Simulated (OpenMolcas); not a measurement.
**CH4S (methanethiol), step by step**

Wanted: a single-point energy (UHF/STO-3G), then a single-point energy (CASSCF(2,2)/STO-3G), then the energy (CASPT2(2,2)/STO-3G), then a single-point energy (SC-NEVPT2(2,2)/STO-3G), then the energy (MRCI(2,2)/STO-3G) of CH4S (methanethiol). 

The calculation is run with OpenMolcas 26.06.

2 further runs of the same task are left out: 1 for a known fault of the program, 1 set aside as unsound or not needed.

### 1 The structure to begin with

The species is CH4S (6 atoms), meant as a singlet with charge 0. SMILES: `CS`. The C1–H4 distance was set to 2.725 Å, away from the relaxed value. At this shape a bond of the SMILES string is far longer than usual.

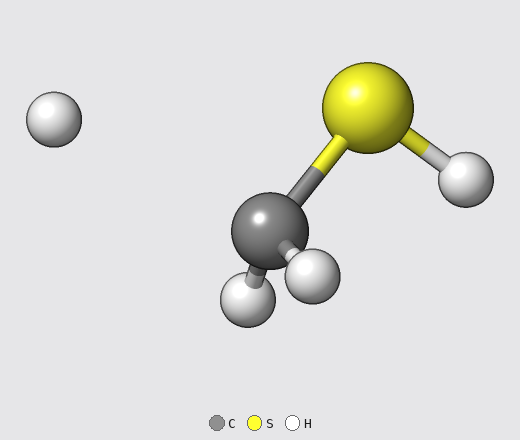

Viewed from a chosen angle; carbon grey, sulfur yellow, hydrogen white.

### 2 A single-point energy at UHF/STO-3G (run 1)

File step1.inp:

```
* CH4S Hartree-Fock

&GATEWAY
  BASLIB=$CurrDir
  COORD
  6
  bohr
  C     -0.37353271     2.52989164    -0.32105313
  S      0.96766261     3.14303217     2.75698947
  H     -2.33675029     3.14002751    -0.42479909
  H     -0.20681163    -2.57635811    -0.96738860
  H      0.72963271     3.41622988    -1.81593988
  H      0.71961716     5.66600552     2.71120141
  BASIS=STO-3G
  GROUP=NoSym

&SEWARD

&SCF
  UHF
  SCRAMBLE=0.25
  PRORBITALS=1 1
```

The basis set STO-3G is read from a file made from the Basis Set Exchange's data (not shown).

Run with:

```bash
$ export MOLCAS_MEM=1860
$ pymolcas step1.inp > step1.log
```

Standard output:

```text
--- Start Module: gateway ---
[...]
--- Stop Module: gateway /rc=_RC_ALL_IS_WELL_ ---
--- Start Module: seward ---
[...]
      Basis functions           18
--- Stop Module: seward /rc=_RC_ALL_IS_WELL_ ---
--- Start Module: scf ---
[...]
       Convergence after  18 Iterations
[...]
::    Total SCF energy                               -432.7128734518
[...]
      Total spin, S                                     0.6177364254
[...]
      Total electronic charge=   26.000000
      Total            charge=   -0.000000
[...]
      Dipole Moment (debye):
      Origin of the operator (angstrom)=    0.2795    1.5496    0.9237
                   X= -3.9309E-01               Y=  8.9372E-01               Z= -6.8900E-01           Total=  1.1950E+00
      Quadrupole Moment (debye*angstrom):
[...]
--- Stop Module: scf /rc=_RC_ALL_IS_WELL_ ---
[...]
```

It took 2 s on 1 thread of Arm Neoverse V2, shared host; peak memory 0.37 GiB.

### 3 The energy at CASSCF(2,2)/STO-3G (run 2)

File step2.input:

```
>>> EXPORT MOLCAS_PRINT=2

&gateway
  baslib=$CurrDir
  coord
  6
  bohr
  C     -0.37353271     2.52989164    -0.32105313
  S      0.96766261     3.14303217     2.75698947
  H     -2.33675029     3.14002751    -0.42479909
  H     -0.20681163    -2.57635811    -0.96738860
  H      0.72963271     3.41622988    -1.81593988
  H      0.71961716     5.66600552     2.71120141
  basis=STO-3G
  group=NoSym

&seward

&rasscf
  fileorb=$CurrDir/step1.UnaOrb
  spin=1
  nactel=2 0 0
  inactive=12
  ras2=2
  orblisting=Nothing
  orbappear=Compact
```

The basis set STO-3G is read from a file made from the Basis Set Exchange's data (not shown).

Run with:

```bash
$ export MOLCAS_MEM=1860
$ pymolcas step2.input > step2.log
```

Standard output:

```text
--- Start Module: gateway ---
[...]
--- Stop Module: gateway /rc=_RC_ALL_IS_WELL_ ---
--- Start Module: seward ---
[...]
      Basis functions           18
--- Stop Module: seward /rc=_RC_ALL_IS_WELL_ ---
--- Start Module: rasscf ---
[...]
      Number of active orbitals                  2
[...]
      Spin quantum number                      0.0
[...]
      Active orbitals                            2
[...]
      Number of CSFs                             3
[...]
      Number of root(s) required                 1
[...]
      Convergence after  7 iterations
[...]
      printout of CI-coefficients larger than  0.05 for root  1
      energy=    -432.713826
      conf/sym  11     Coeff  Weight
             1  20  -0.78901 0.62254
             3  02   0.61438 0.37746
      Natural orbitals and occupation numbers for root  1
      sym 1:   1.245072   0.754928
      ************************************************************************************************************************
      *                                                    Final results                                                     *
[...]
::    RASSCF root number  1 Total energy:   -432.71382555
[...]
      Total electronic charge=   26.000000
      Total            charge=   -0.000000
[...]
      Dipole Moment (debye):
      Origin of the operator (angstrom)=    0.2795    1.5496    0.9237
                   X= -3.9607E-01               Y=  9.1049E-01               Z= -6.9225E-01           Total=  1.2104E+00
      Quadrupole Moment (debye*angstrom):
[...]
--- Stop Module: rasscf /rc=_RC_ALL_IS_WELL_ ---
[...]
```

Wall time 1.8 s (1 thread of Arm Neoverse V2, shared host); peak memory 0.37 GiB.

### 4 A single-point energy at CASPT2(2,2)/STO-3G (run 3)

File step3.input:

```
* CH4S CASPT2
&GATEWAY
BasLib=$CurrDir
Coord
6
bohr
C     -0.37353271     2.52989164    -0.32105313
S      0.96766261     3.14303217     2.75698947
H     -2.33675029     3.14002751    -0.42479909
H     -0.20681163    -2.57635811    -0.96738860
H      0.72963271     3.41622988    -1.81593988
H      0.71961716     5.66600552     2.71120141
Basis=STO-3G
Group=NoSym
&SEWARD
&RASSCF
FileOrb=$CurrDir/step2.RasOrb
Spin=1
Nactel=2 0 0
Inactive=12
Ras2=2
OrbListing=Nothing
OrbAppear=Compact
&CASPT2
Imaginary=0.1
Frozen=6
```

The basis set STO-3G is read from a file made from the Basis Set Exchange's data (not shown).

Run with:

```bash
$ export MOLCAS_MEM=1860
$ pymolcas step3.input > step3.log
```

Standard output:

```text
--- Start Module: gateway ---
[...]
--- Stop Module: gateway /rc=_RC_ALL_IS_WELL_ ---
[...]
      Basis functions           18
[...]
--- Start Module: rasscf ---
[...]
      Number of active orbitals                  2
[...]
      Spin quantum number                      0.0
[...]
      Active orbitals                            2
[...]
      Number of CSFs                             3
[...]
      Number of root(s) required                 1
[...]
      Convergence after  4 iterations
[...]
      printout of CI-coefficients larger than  0.05 for root  1
      energy=    -432.713826
      conf/sym  11     Coeff  Weight
             1  20  -0.78901 0.62254
             3  02   0.61438 0.37746
      Natural orbitals and occupation numbers for root  1
      sym 1:   1.245072   0.754928
      ************************************************************************************************************************
      *                                                    Final results                                                     *
[...]
::    RASSCF root number  1 Total energy:   -432.71382555
[...]
      Total electronic charge=   26.000000
      Total            charge=   -0.000000
[...]
      Dipole Moment (debye):
      Origin of the operator (angstrom)=    0.2795    1.5496    0.9237
                   X= -3.9608E-01               Y=  9.1051E-01               Z= -6.9226E-01           Total=  1.2104E+00
      Quadrupole Moment (debye*angstrom):
[...]
--- Stop Module: rasscf /rc=_RC_ALL_IS_WELL_ ---
--- Start Module: caspt2 ---
[...]
 ###    WARNING: User changed nr of frozen orbitals.                         ###
 ###############################################################################
[...]
      E2 (Variational):          -0.0644587225
      Total energy:            -432.7782842761
[...]
      Reference weight:           0.97087
[...]
::    CASPT2 Root  1     Total energy:   -432.77828428
[...]
--- Stop Module: caspt2 /rc=_RC_ALL_IS_WELL_ ---
[...]
```

Wall time 1.9 s (1 thread of Arm Neoverse V2, shared host); peak memory 0.37 GiB.

### 5 A single-point energy at SC-NEVPT2(2,2)/STO-3G (run 4)

File step4.inp:

```
&GATEWAY
  BasLib
  $CurrDir
  Coord
  6
  bohr
  C     -0.37353271     2.52989164    -0.32105313
  S      0.96766261     3.14303217     2.75698947
  H     -2.33675029     3.14002751    -0.42479909
  H     -0.20681163    -2.57635811    -0.96738860
  H      0.72963271     3.41622988    -1.81593988
  H      0.71961716     5.66600552     2.71120141
  Basis
  STO-3G
  Group
  NoSym

&SEWARD

&RASSCF
  FileOrb
  $CurrDir/step2.RasOrb
  Spin
  1
  Nactel
  2 0 0
  Inactive
  12
  Ras2
  2
  OrbListing
  Nothing
  OrbAppear
  Compact

&CASPT2
  SC-NEVPT2
  Frozen
  6
```

The basis set STO-3G is read from a file made from the Basis Set Exchange's data (not shown).

Run with:

```bash
$ export MOLCAS_MEM=1860
$ pymolcas step4.inp > step4.log
```

Standard output:

```text
--- Start Module: gateway ---
[...]
--- Stop Module: gateway /rc=_RC_ALL_IS_WELL_ ---
[...]
      Basis functions           18
[...]
--- Start Module: rasscf ---
[...]
      Number of active orbitals                  2
[...]
      Spin quantum number                      0.0
[...]
      Active orbitals                            2
[...]
      Number of CSFs                             3
[...]
      Number of root(s) required                 1
[...]
      Convergence after  4 iterations
[...]
      printout of CI-coefficients larger than  0.05 for root  1
      energy=    -432.713826
      conf/sym  11     Coeff  Weight
             1  20  -0.78901 0.62254
             3  02   0.61438 0.37746
      Natural orbitals and occupation numbers for root  1
      sym 1:   1.245072   0.754928
      ************************************************************************************************************************
      *                                                    Final results                                                     *
[...]
::    RASSCF root number  1 Total energy:   -432.71382555
[...]
      Total electronic charge=   26.000000
      Total            charge=   -0.000000
[...]
      Dipole Moment (debye):
      Origin of the operator (angstrom)=    0.2795    1.5496    0.9237
                   X= -3.9608E-01               Y=  9.1051E-01               Z= -6.9226E-01           Total=  1.2104E+00
      Quadrupole Moment (debye*angstrom):
[...]
--- Stop Module: rasscf /rc=_RC_ALL_IS_WELL_ ---
--- Start Module: caspt2 ---
[...]
 ###    WARNING: User changed nr of frozen orbitals.                         ###
 ###############################################################################
[...]
      E2 (Variational):          -0.0639050659
[...]
      E2 (Variational):          -0.0638334215
      Total energy:            -432.7776589751
[...]
      Reference weight:           0.97133
[...]
::    SC-NEVPT2 Root  1     Total energy:   -432.77765898
[...]
--- Stop Module: caspt2 /rc=_RC_ALL_IS_WELL_ ---
[...]
```

It took 1.8 s on 1 thread of Arm Neoverse V2, shared host; peak memory 0.37 GiB.

### 6 The energy at MRCI(2,2)/STO-3G (run 5)

File step5.inp:

```
* CH4S MRCI
&gateway
baslib=$CurrDir
coord
6
bohr
C     -0.37353271     2.52989164    -0.32105313
S      0.96766261     3.14303217     2.75698947
H     -2.33675029     3.14002751    -0.42479909
H     -0.20681163    -2.57635811    -0.96738860
H      0.72963271     3.41622988    -1.81593988
H      0.71961716     5.66600552     2.71120141
basis=STO-3G
group=NoSym
&seward
&rasscf
fileorb=$CurrDir/step2.RasOrb
spin=1
nactel=2 0 0
inactive=12
ras2=2
orblisting=Nothing
orbappear=Compact
&motra
lumorb
frozen=6
&guga
electrons=14
spin=1
inactive=6
active=2
ciall=1
&mrci
sdci
```

The basis set STO-3G is read from a file made from the Basis Set Exchange's data (not shown).

Run with:

```bash
$ export MOLCAS_MEM=1860
$ pymolcas step5.inp > step5.log
```

Standard output:

```text
--- Start Module: gateway ---
[...]
--- Stop Module: gateway /rc=_RC_ALL_IS_WELL_ ---
[...]
      Basis functions           18
[...]
      Number of active orbitals                  2
[...]
      Spin quantum number                      0.0
[...]
      Active orbitals                            2
[...]
      Number of CSFs                             3
[...]
      Number of root(s) required                 1
[...]
      Convergence after  4 iterations
[...]
      printout of CI-coefficients larger than  0.05 for root  1
      energy=    -432.713826
      conf/sym  11     Coeff  Weight
             1  20  -0.78901 0.62254
             3  02   0.61438 0.37746
      Natural orbitals and occupation numbers for root  1
      sym 1:   1.245072   0.754928
      ************************************************************************************************************************
      *                                                    Final results                                                     *
[...]
::    RASSCF root number  1 Total energy:   -432.71382555
[...]
      Dipole Moment (debye):
      Origin of the operator (angstrom)=    0.2795    1.5496    0.9237
                   X= -3.9608E-01               Y=  9.1051E-01               Z= -6.9226E-01           Total=  1.2104E+00
      Quadrupole Moment (debye*angstrom):
[...]
      *** WARNING: Default frozen orbitals is overwritten by user input.
      *** Default values:   6
[...]
--- Start Module: guga ---
[...]
--- Stop Module: guga /rc=_RC_ALL_IS_WELL_ ---
--- Start Module: mrci ---
[...]
       (But an ACPF correction will be computed)
       USE THE DEFAULT ACPF G-VALUE GFAC=  0.14285714285714285
[...]
                      CI ENERGY:  -432.80151597
[...]
                ACPF CORRECTION:    -0.00448336
[...]
      Total electronic charge=   26.000000
      Total            charge=   -0.000000
[...]
     ACPF CORRECTION:     -0.00448336
[...]
  CI State   1     Total energy:   -432.80151597     QDav:     -0.00527554     QACPF:     -0.00448336
[...]
--- Stop Module: mrci /rc=_RC_ALL_IS_WELL_ ---
[...]
```

Wall time 2.7 s (1 thread of Arm Neoverse V2, shared host); peak memory 0.37 GiB.

### 7 Summary of results

| quantity | value |
| --- | --- |
| run 1, UHF/STO-3G: total energy | -432.71287 Eh |
| run 1, UHF/STO-3G: dipole moment | 1.19 D |
| run 1, UHF/STO-3G: HOMO energy | -7.07 eV |
| run 1, UHF/STO-3G: LUMO energy | 7.64 eV |
| run 1, UHF/STO-3G: HOMO–LUMO gap | 14.71 eV |
| run 1, UHF/STO-3G: ⟨S²⟩ | 0.999 |
| run 2, CASSCF(2,2)/STO-3G: total energy | -432.71383 Eh |
| run 2, CASSCF(2,2)/STO-3G: dipole moment (CASSCF density) | 1.21 D |
| run 3, CASPT2(2,2)/STO-3G: total energy | -432.77828 Eh |
| run 3, CASPT2(2,2)/STO-3G: dipole moment (CASSCF density) | 1.21 D |
| run 4, SC-NEVPT2(2,2)/STO-3G: total energy | -432.77766 Eh |
| run 4, SC-NEVPT2(2,2)/STO-3G: dipole moment (CASSCF density) | 1.21 D |
| run 5, MRCI(2,2)/STO-3G: total energy | -432.80152 Eh |
| run 5, MRCI(2,2)/STO-3G: dipole moment (CASSCF density) | 1.21 D |

What this shows: ⟨S²⟩ (run 1, UHF/STO-3G) is 1.00 where a pure singlet has 0.00: the reference is spin-contaminated. Mulliken charges (run 1, UHF/STO-3G) run from -0.16 on C1 to +0.10 on S2; they depend strongly on the basis. Mulliken charges (run 2, CASSCF(2,2)/STO-3G) run from -0.16 on C1 to +0.10 on S2; they depend strongly on the basis. Mulliken charges (run 3, CASPT2(2,2)/STO-3G) of the CASSCF density run from -0.16 on C1 to +0.10 on S2; they depend strongly on the basis.
